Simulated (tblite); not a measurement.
# GePH3F− (SMILES [F][GeH-][PH2]) at 3 levels

Wanted: a comparison of 3 runs (IPEA1-xTB, GFN2-xTB, GFN1-xTB) of GePH3F−. 

The results are computed with tblite 0.8.0.

6 further runs of the same task are left out: 6 set aside as unsound or not needed.

### Step 1. Starting point

The species is GePH3F− (6 atoms), meant as a singlet with charge -1. SMILES: `[F][GeH-][PH2]`. The P3–H5 distance was set to 3.010 Å, away from the relaxed value. At this shape a bond of the SMILES string is far longer than usual.

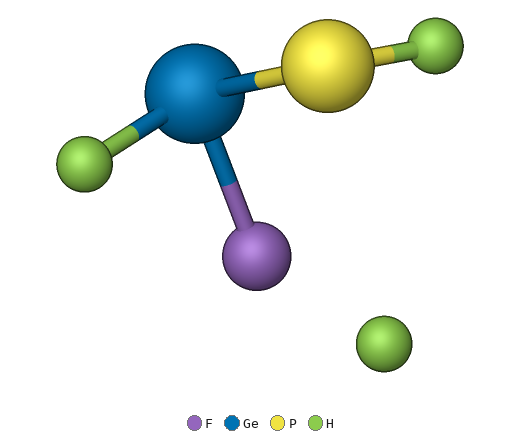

Viewed from a chosen angle; fluorine purple, germanium blue, phosphorus yellow, hydrogen green.

### Step 2. Energy and gradient at IPEA1-xTB (run 1)

Contents of run.py:

```python
import json
import numpy as np
from ase import Atom, Atoms
from tblite.ase import TBLite
from ase.units import Debye

system = Atoms([
    Atom("F", (-0.813416, -1.408391, 0.776278)),
    Atom("Ge", (0.931404, -2.289431, 0.777018)),
    Atom("P", (2.414754, -0.339981, 0.725508)),
    Atom("H", (1.010614, -2.305021, -0.948162)),
    Atom("H", (0.252610, 1.445790, -0.367950)),
    Atom("H", (2.100754, 0.026769, 2.019438)),
])
start = system.get_positions()

system.calc = TBLite(
    method="IPEA1-xTB",
    charge=-1,
    multiplicity=1,
    accuracy=0.1,
    spin_polarization=1.0,
)
print(f"E: {system.get_potential_energy():.6f} eV")
print(f"Dipole: {np.linalg.norm(system.get_dipole_moment()) / Debye:.4f} D")
for a, q in zip(system, system.get_charges()):
    print(f"{a.symbol}{a.index + 1} {q:+.4f}")
print("Forces (eV/angstrom):")
for a, F in zip(system, system.get_forces()):
    print(f"{a.symbol:<2} {F[0]:11.6f} {F[1]:11.6f} {F[2]:11.6f}")
json.dump(dict(energy=system.get_potential_energy(), forces=system.get_forces().tolist(), dipole=system.get_dipole_moment().tolist(), charges=system.get_charges().tolist(),
               symbols=system.get_chemical_symbols(), start=start.tolist(), final=system.positions.tolist()), open("results.json", "w"))
```

Command:

```sh
python run.py
```

Output:

```text
------------------------------------------------------------
  cycle        total energy    energy error   density error
------------------------------------------------------------
      1     -11.68705020879  -1.1706143E+01   2.5113514E-01
      2     -11.45155497045   2.3549524E-01   4.4852204E-01
      3     -11.96500831672  -5.1345335E-01   1.0154787E-01
      4     -11.94954147518   1.5466842E-02   6.5651384E-02
      5     -11.96147166777  -1.1930193E-02   3.2775774E-02
      6     -11.96889668223  -7.4250145E-03   1.1293012E-02
      7     -11.96939973951  -5.0305728E-04   4.2840297E-03
      8     -11.96943606266  -3.6323155E-05   1.4315142E-03
      9     -11.96944419814  -8.1354799E-06   4.2506027E-04
     10     -11.96944508831  -8.9016597E-07   1.2995222E-04
     11     -11.96944516886  -8.0552603E-08   3.2519894E-05
     12     -11.96944517469  -5.8278236E-09   8.1801112E-06
     13     -11.96944517493  -2.3819702E-10   4.1100691E-07
------------------------------------------------------------

 total:                                   0.006 sec
E: -325.705193 eV
Dipole: 3.8991 D
F1 -0.3700
Ge2 -0.2582
P3 -0.0508
H4 -0.1310
H5 -0.1570
H6 -0.0330
Forces (eV/angstrom):
F     0.916639   -0.532345    0.277759
Ge    0.778489    2.889133   -4.004035
P    -2.381098   -1.293048    0.358626
H    -0.285541   -0.330239    3.250667
H     0.987683   -0.917162    0.529171
H    -0.016172    0.183660   -0.412188
```

Wall time 0.19 s (1 thread of Intel Xeon at 2.70GHz, shared host).

### Step 3. Energy and forces at GFN2-xTB (run 2)

Contents of script.py:

```python
# GFN2-xTB energy and gradient
import json
import numpy as np
from tblite.interface import Calculator

symbols = ["F", "Ge", "P", "H", "H", "H"]
numbers = np.array([9, 32, 15, 1, 1, 1])
positions = np.array([  # bohr
    [-1.537133, -2.661473, 1.466953],
    [1.760098, -4.326398, 1.468351],
    [4.563224, -0.642471, 1.371011],
    [1.909784, -4.355858, -1.791767],
    [0.477364, 2.732147, -0.695325],
    [3.969850, 0.050586, 3.816185],
])

xtb = Calculator("GFN2-xTB", numbers, positions, charge=-1, uhf=0)
xtb.set("verbosity", 0)
xtb.set("accuracy", 0.1)
wfn = xtb.singlepoint()

print(f"Total energy: {wfn.get('energy') * 627.5095:.8f} kcal/mol")
eps = np.atleast_2d(wfn.get("orbital-energies")) * 27.211386
occ = np.atleast_2d(wfn.get("orbital-occupations"))
filled = occ.sum(axis=0) if eps.shape[0] == 1 else occ[0]
homo = np.nonzero(filled > 0.5)[0].max()
print("  MO   occupation   energy/eV")
for i in range(max(0, homo - 4), min(eps.shape[1], homo + 5)):
    print(f"{i + 1:4d} {filled[i]:10.4f} {eps[0, i]:12.4f}")
mu = wfn.get("dipole") * 2.541746
print(f"Dipole moment: {np.linalg.norm(mu):.4f} D, components " + " ".join(f"{c:.4f}" for c in mu))
q = wfn.get("charges")
g = wfn.get("gradient")
print("atom     charge      dE/dx        dE/dy        dE/dz   (Eh/bohr)")
for i, s in enumerate(symbols):
    print(f"{s:<2}{i + 1:<3} {q[i]:9.4f} {g[i, 0]:12.7f} {g[i, 1]:12.7f} {g[i, 2]:12.7f}")
print(f"gradient norm {np.linalg.norm(g):.6f} Eh/bohr")
out = {k: np.asarray(wfn.get(k)).tolist() for k in ("energy", "gradient", "charges", "dipole", "orbital-energies", "orbital-occupations")}
out.update(symbols=symbols, positions=(positions * 0.529177210903).tolist())
json.dump(out, open("results.json", "w"))
```

Command:

```sh
python script.py
```

Output:

```text
Total energy: -6829.21863008 kcal/mol
  MO   occupation   energy/eV
   6     2.0000      -7.0065
   7     2.0000      -6.9536
   8     2.0000      -5.7547
   9     2.0000      -5.2080
  10     1.9986      -4.9628
  11     0.0014      -4.5871
  12     0.0000      -0.4076
  13     0.0000       0.1263
  14     0.0000       0.6553
Dipole moment: 2.8147 D, components -2.1224 1.7862 0.4770
atom     charge      dE/dx        dE/dy        dE/dz   (Eh/bohr)
F 1     -0.4268   -0.0053589    0.0060031   -0.0027018
Ge2      0.2486    0.0040431   -0.0091132    0.0049525
P 3     -0.2908    0.0136844   -0.0049639    0.0125410
H 4     -0.2490   -0.0005179    0.0015464   -0.0025388
H 5     -0.3034   -0.0155865    0.0094801   -0.0075168
H 6      0.0215    0.0037358   -0.0029526   -0.0047360
gradient norm 0.031760 Eh/bohr
```

Wall time 0.17 s (1 thread of Intel Xeon at 2.70GHz, shared host).

### Step 4. Energy and gradient at GFN1-xTB (run 3)

Contents of run.py:

```python
import json
import numpy as np
from tblite.interface import Calculator

symbols = ["F", "Ge", "P", "H", "H", "H"]
numbers = np.array([9, 32, 15, 1, 1, 1])
positions = np.array([  # bohr
    [-1.537133, -2.661473, 1.466953],
    [1.760098, -4.326398, 1.468351],
    [4.563224, -0.642471, 1.371011],
    [1.909784, -4.355858, -1.791767],
    [0.477364, 2.732147, -0.695325],
    [3.969850, 0.050586, 3.816185],
])

tb = Calculator("GFN1-xTB", numbers, positions, charge=-1, uhf=0)
tb.set("verbosity", 0)
tb.set("accuracy", 0.1)
wfn = tb.singlepoint()

print(f"Energy: {wfn.get('energy'):.8f} Eh")
eps = np.atleast_2d(wfn.get("orbital-energies")) * 27.211386
occ = np.atleast_2d(wfn.get("orbital-occupations"))
filled = occ.sum(axis=0) if eps.shape[0] == 1 else occ[0]
homo = np.nonzero(filled > 0.5)[0].max()
print(f"HOMO {eps[0, homo]:.4f} eV")
if homo + 1 < eps.shape[1]:
    print(f"LUMO {eps[0, homo + 1]:.4f} eV, gap {eps[0, homo + 1] - eps[0, homo]:.4f} eV")
mu = wfn.get("dipole") * 2.541746
print(f"Dipole moment: {np.linalg.norm(mu):.4f} D, components " + " ".join(f"{c:.4f}" for c in mu))
q = wfn.get("charges")
g = wfn.get("gradient")
print("atom     charge      dE/dx        dE/dy        dE/dz   (Eh/bohr)")
for i, s in enumerate(symbols):
    print(f"{s:<2}{i + 1:<3} {q[i]:9.4f} {g[i, 0]:12.7f} {g[i, 1]:12.7f} {g[i, 2]:12.7f}")
print(f"gradient norm {np.linalg.norm(g):.6f} Eh/bohr")
out = {k: np.asarray(wfn.get(k)).tolist() for k in ("energy", "gradient", "charges", "dipole", "orbital-energies", "orbital-occupations")}
out.update(symbols=symbols, positions=(positions * 0.529177210903).tolist())
json.dump(out, open("results.json", "w"))
```

Command:

```sh
python run.py
```

Output:

```text
Energy: -11.16043428 Eh
HOMO -4.8633 eV
LUMO -4.1706 eV, gap 0.6927 eV
Dipole moment: 4.1310 D, components -0.6643 4.0395 -0.5540
atom     charge      dE/dx        dE/dy        dE/dz   (Eh/bohr)
F 1     -0.4366   -0.0126580    0.0082613   -0.0038579
Ge2     -0.1081   -0.0117856   -0.0379102    0.0500927
P 3     -0.0385    0.0369033    0.0177310    0.0110634
H 4     -0.1511    0.0038631    0.0055347   -0.0402645
H 5     -0.2406   -0.0190257    0.0129131   -0.0089558
H 6     -0.0251    0.0027029   -0.0065300   -0.0080781
gradient norm 0.092295 Eh/bohr
```

It took 0.17 s on 1 thread of Intel Xeon at 2.70GHz, shared host.

### Step 5. All runs side by side

| run | level | spin polarization | energy (Eh) | largest force (eV/Å) | wall time |
| --- | --- | --- | --- | --- | --- |
| 1 | IPEA1-xTB | 1 | -11.969445 | 4.999 | 0.19 s |
| 2 | GFN2-xTB | – | -10.883052 | 1.015 | 0.17 s |
| 3 | GFN1-xTB | – | -11.160434 | 3.287 | 0.17 s |

### Step 6. What came out

| quantity | value |
| --- | --- |
| run 3: total energy | -11.16043 Eh |
| run 3: HOMO energy | -4.86 eV |
| run 3: LUMO energy | -4.17 eV |
| run 3: HOMO–LUMO gap | 0.69 eV |
| run 3: largest force on an atom | 3.287 eV/Å |

**Reading.** Force-field and semi-empirical energies have zeros of their own, so their totals don't compare. All runs together took 0.53 s, the longest 0.19 s.
